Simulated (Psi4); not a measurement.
# C2H4Cl2 (1,2-dichloroethane): B2PLYP/cc-pVTZ (density fitting, density fitting for correlation, sweep point 9)

Aim: the vertical electron affinity of C2H4Cl2 (1,2-dichloroethane) at B2PLYP/cc-pVTZ (density fitting, density fitting for correlation, sweep point 9), from 2 runs. The job is set up through a Python script.

The calculation is run with Psi4 1.11.

## 1. Starting point

C2H4Cl2: 8 atoms, total charge 0, spin state singlet. SMILES: `ClCCCl`. The shape is that of a PBE0-D4/def2-TZVP optimisation. This is one conformer, not always the lowest.

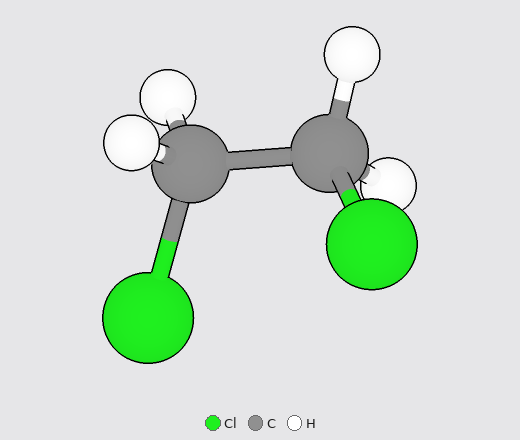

Viewed from a chosen angle; chlorine green, carbon grey, hydrogen white.

## 2. A single-point energy at B2PLYP/cc-pVTZ (density fitting, density fitting for correlation, sweep point 9)

calc.py reads:

```python
import psi4

psi4.set_memory(1600000000)
psi4.set_num_threads(1)
psi4.core.set_output_file('c2h4cl2.out', False)

geom = psi4.geometry("""
0 1
Cl    -3.86171203     0.27724172    -0.88675398
C     -0.87479202     1.06219616     0.42707810
C      1.18599212    -0.70214664    -0.41997273
Cl     0.81700419    -3.80010696     0.81709868
H     -0.42739936     2.97760366    -0.19260089
H     -1.07778640     1.04142807     2.47504989
H      3.00375747     0.00336371     0.25152255
H      1.23493602    -0.85959862    -2.47145941
units au
symmetry c1
""")

options = {'basis': 'cc-pVTZ', 'puream': True, 'scf_type': 'df', 'dft_radial_points': 99, 'dft_spherical_points': 590, 'num_frozen_docc': 12}
psi4.set_options(options)

energy_value, wavefunction = psi4.energy("B2PLYP", molecule=geom, return_wfn=True)
print('E =', round(energy_value, 9))
```

Started as:

```sh
$ python calc.py
```

c2h4cl2.out:

```text
[...]
  Running in c1 symmetry.
[...]
  Nuclear repulsion =  203.328104690903416
[...]
  Multiplicity = 1
[...]
  Nalpha       = 25
  Nbeta        = 25
[...]
    Number of basis functions: 184
[...]
   @DF-RKS iter   1:  -998.41623564543556   -1.36661e-01   2.47301e-03 DIIS/ADIIS
[...]
   @DF-RKS iter   7:  -998.51763435948703   -1.49741e-07   3.70493e-07 DIIS
[...]
    Orbital Energies [Eh]
    ---------------------
    Doubly Occupied:
       1A   -102.924392     2A   -102.924391     3A    -10.694041
       4A    -10.693597     5A     -9.913585     6A     -9.913583
       7A     -7.553748     8A     -7.553747     9A     -7.547733
      10A     -7.547732    11A     -7.547614    12A     -7.547613
      13A     -1.012164    14A     -0.957961    15A     -0.839206
      16A     -0.716829    17A     -0.570403    18A     -0.559136
      19A     -0.511621    20A     -0.467214    21A     -0.456477
      22A     -0.374170    23A     -0.368067    24A     -0.359423
      25A     -0.356897
[...]
  @DF-RKS Final Energy:  -998.51763435948703
   => Energetics <=
    Nuclear Repulsion Energy =            203.3281046909034160
    One-Electron Energy =               -1780.4203638449619120
    Two-Electron Energy =                 611.4149587009446805
    DFT Exchange-Correlation Energy =     -32.8403339063732815
    Empirical Dispersion Energy =           0.0000000000000000
    VV10 Nonlocal Energy =                  0.0000000000000000
    Total Energy =                       -998.5176343594870332
[...]
 Multipole Moments:
 ------------------------------------------------------------------------------------
     Multipole            Electronic (a.u.)      Nuclear  (a.u.)        Total (a.u.)
 ------------------------------------------------------------------------------------
 L = 1.  Multiply by 2.5417464519 to convert [e a0] to [Debye]
 Dipole X            :         -3.1441845            3.8673445            0.7231600
 Dipole Y            :         -3.6379869            4.4746982            0.8367112
 Dipole Z            :         -0.0719200            0.0884654            0.0165454
 Magnitude           :                                                    1.1060379
[...]
```

Standard output:

```text
E = -998.754905739
```

Wall time 61 s (1 thread of Intel Xeon at 2.70GHz, shared host); peak memory 1.1 GiB.

## 3. The doublet anion, same level

calc.py reads:

```python
import psi4

psi4.set_memory('1600 MB')
psi4.set_num_threads(1)
psi4.set_output_file('psi4.out', False)

m = psi4.geometry("""
-1 2
Cl    -3.86171203     0.27724172    -0.88675398
C     -0.87479202     1.06219616     0.42707810
C      1.18599212    -0.70214664    -0.41997273
Cl     0.81700419    -3.80010696     0.81709868
H     -0.42739936     2.97760366    -0.19260089
H     -1.07778640     1.04142807     2.47504989
H      3.00375747     0.00336371     0.25152255
H      1.23493602    -0.85959862    -2.47145941
units au
symmetry c1
""")

psi4.set_options({
    'reference': 'uks',
    'puream': True,
    'scf_type': 'df',
    'dft_radial_points': 99,
    'dft_spherical_points': 590,
    'num_frozen_docc': 12,
    'maxiter': 100,
})

e_tot = psi4.energy("b2plyp/cc-pVTZ")
print(f'b2plyp/cc-pVTZ energy: {e_tot:.10f} Eh')
```

Started as:

```sh
$ python calc.py
```

psi4.out:

```text
[...]
  Running in c1 symmetry.
[...]
  Nuclear repulsion =  203.328104690903416
[...]
  Multiplicity = 2
[...]
  Nalpha       = 26
  Nbeta        = 25
[...]
    Number of basis functions: 184
[...]
   @DF-UKS iter   1:  -998.17204591950258    1.07528e-01   3.58543e-03 DIIS/ADIIS
[...]
   @DF-UKS iter  11:  -998.42663508203736   -4.96914e-07   8.05618e-07 DIIS
[...]
   @S^2 Observed:                7.519822714E-01
[...]
    Orbital Energies [Eh]
    ---------------------
    Alpha Occupied:
       1A   -102.739575     2A   -102.739570     3A    -10.485821
       4A    -10.485351     5A     -9.729087     6A     -9.729081
       7A     -7.369183     8A     -7.369178     9A     -7.363604
      10A     -7.363599    11A     -7.363451    12A     -7.363446
      13A     -0.824154    14A     -0.775173    15A     -0.648999
      16A     -0.526994    17A     -0.375070    18A     -0.364138
      19A     -0.323265    20A     -0.279506    21A     -0.268859
      22A     -0.196577    23A     -0.187270    24A     -0.179945
      25A     -0.176808    26A      0.124204
    Alpha Virtual:
[...]
  @DF-UKS Final Energy:  -998.42663508203736
   => Energetics <=
    Nuclear Repulsion Energy =            203.3281046909034160
    One-Electron Energy =               -1789.7497549652348425
    Two-Electron Energy =                 620.9355406705963105
    DFT Exchange-Correlation Energy =     -32.9405254783022841
    Empirical Dispersion Energy =           0.0000000000000000
    VV10 Nonlocal Energy =                  0.0000000000000000
    Total Energy =                       -998.4266350820373646
[...]
 Multipole Moments:
 ------------------------------------------------------------------------------------
     Multipole            Electronic (a.u.)      Nuclear  (a.u.)        Total (a.u.)
 ------------------------------------------------------------------------------------
 L = 1.  Multiply by 2.5417464519 to convert [e a0] to [Debye]
 Dipole X            :         -4.5145757            3.8673445           -0.6472312
 Dipole Y            :         -5.2236653            4.4746982           -0.7489671
 Dipole Z            :         -0.1032673            0.0884654           -0.0148019
 Magnitude           :                                                    0.9899894
[...]
```

On the terminal:

```text
b2plyp/cc-pVTZ energy: -998.6748188927 Eh
```

Run time: 1.8 min. Hardware: 1 thread of Intel Xeon at 2.70GHz, shared host; peak memory 1.1 GiB.

## 4. Outcome

Level: B2PLYP/cc-pVTZ (density fitting, density fitting for correlation, sweep point 9), 12 core orbitals frozen.

| quantity | value |
| --- | --- |
| singlet C2H4Cl2: total energy | -998.75491 Eh |
| singlet C2H4Cl2: HOMO energy (SCF part's orbitals) | -9.71 eV |
| singlet C2H4Cl2: LUMO energy (SCF part's orbitals) | 1.56 eV |
| singlet C2H4Cl2: HOMO–LUMO gap (SCF part's orbitals) | 11.28 eV |
| doublet anion: total energy | -998.67482 Eh |
| doublet anion: HOMO energy (SCF part's orbitals) (highest over α and β) | 3.38 eV |
| doublet anion: LUMO energy (SCF part's orbitals) (lowest over α and β) | 6.54 eV |
| doublet anion: ⟨S²⟩ | 0.752 |
| vertical electron affinity (to the doublet anion) | -2.179 eV |

The anion lies 2.18 eV (210 kJ/mol) above the neutral: the electron isn't bound at this level, and such a value depends on the basis. Without diffuse functions anions come out too high. The HOMO (doublet anion) lies at positive energy, 3.38 eV; only total energies tell whether the electron is bound.
